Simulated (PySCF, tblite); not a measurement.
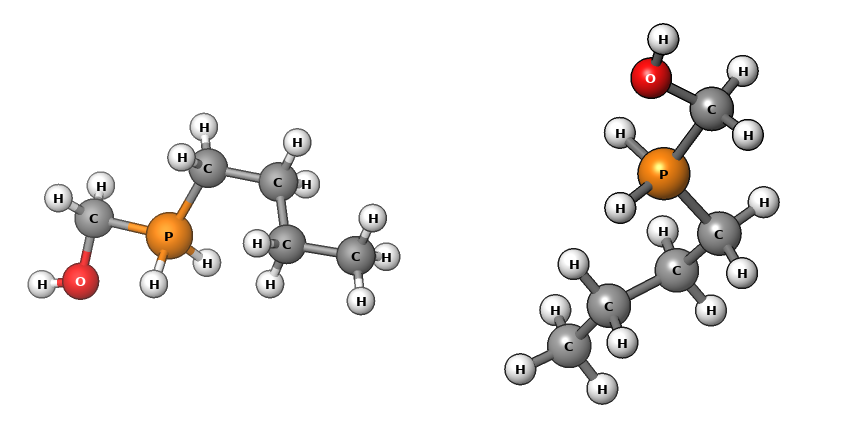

Both panels show the same species.

The species has charge +1 and is a spin singlet. The geometry was computed by an optimisation with GFN2-xTB. A GFN2-xTB frequency run at this geometry shows a minimum.

> Give the formula.

C5H14OP(+), 21 atoms: 5 carbon, 14 hydrogen, 1 oxygen and 1 phosphorus.

> What is the point group of this geometry?

C1.

> Count the bonded pairs by element.

11 C–H, 3 C–C, 2 C–P, 2 P–H, 1 C–O, 1 O–H.

More results for the same structure follow; atom numbers are the same in all pictures, views and colours differ.

### NMR shielding

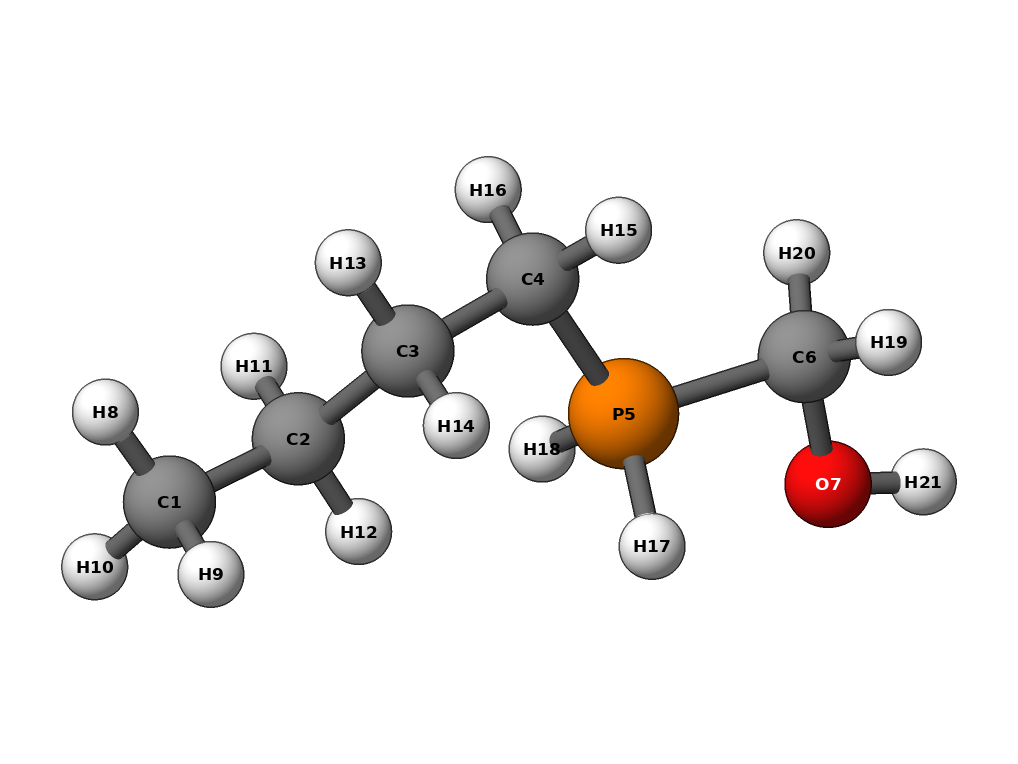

A GFN2-xTB frequency run at this geometry shows a minimum. Properties computed with GIAO PBE0/pcSseg-1 NMR shielding, non-relativistic, gas phase (PySCF 2.14.0). Principal shieldings σ11 ≤ σ22 ≤ σ33, span Ω = σ33 − σ11, skew κ = 3(σiso − σ22)/Ω.

Give the shielding tensors of the O atoms.

| atom | σ11 | σ22 | σ33 | σiso | Ω | κ |
| --- | --- | --- | --- | --- | --- | --- |
| O7 | 279.6 | 294.4 | 397.1 | 323.7 | 117.5 | 0.75 |

Shieldings and span in ppm.

### Electronic properties

A GFN2-xTB frequency run at this geometry shows a minimum. Level of theory: PBE0/pcSseg-1, gas phase (PySCF 2.14.0).

Predict the main results.

- HOMO energy (Kohn–Sham orbital): −13.04 eV
- LUMO energy (Kohn–Sham orbital): −4.36 eV
- HOMO–LUMO gap: 8.68 eV

### Quadrupole coupling

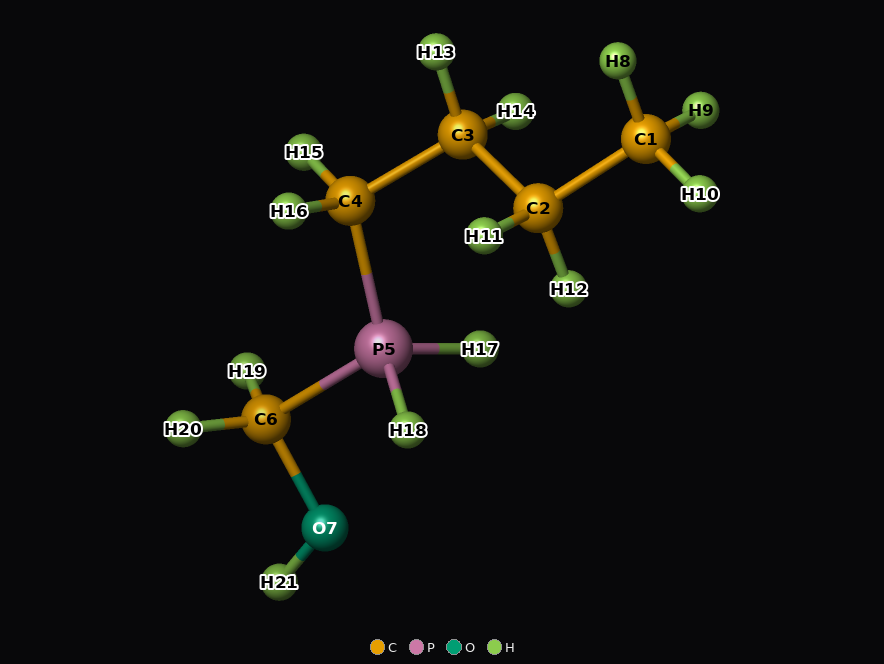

A GFN2-xTB frequency run at this geometry shows a minimum. Electric field gradients from the ground-state density, PBE0/pcSseg-1 (PySCF 2.14.0), non-relativistic apart from any core potentials.

Give the largest field-gradient component, the quadrupole coupling constant and the asymmetry for 17O at O7 (Q = −25.6 mb), 2H at H8 (Q = 2.86 mb), 2H at H9 (Q = 2.86 mb).

```json
{"atom": "O7", "V_zz (a.u.)": "−2.070", "e²qQ/h (MHz)": "12.45", "η": "0.95"}
{"atom": "H8", "V_zz (a.u.)": "0.313", "e²qQ/h (MHz)": "0.210", "η": "0.03"}
{"atom": "H9", "V_zz (a.u.)": "0.313", "e²qQ/h (MHz)": "0.210", "η": "0.04"}
```

The geometry is semi-empirical. Around P such bond lengths and angles can be off by a tenth of an ångström or more and by several degrees, and values that hang on the shape move with them.

One of the runs behind this, the PBE0/pcSseg-1 NMR shielding run (21 atoms in its input), took 93 s (wall time) on one thread (processor not recorded).
